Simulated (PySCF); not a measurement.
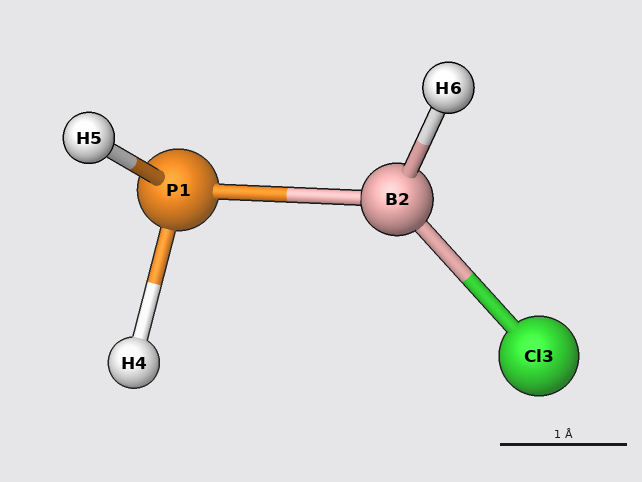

The atoms are numbered. Computed geometry: PBE0-D3(BJ)/def2-SVP optimisation. No frequency run is at hand to confirm it as a minimum.

Which atoms are bonded, and how long are the bonds?

```tsv
bond	length (Å)	order
P1–B2	1.890	single
P1–H4	1.421	single
P1–H5	1.422	single
B2–Cl3	1.750	single
B2–H6	1.205	single
```

Run time: the PBE0-D3(BJ)/def2-SVP geometry optimisation behind this (6 atoms in its input) took 6.8 s (wall time) on one thread of Arm Neoverse V1, with a peak memory of 0.29 GiB. The host was shared, so the time is rough.
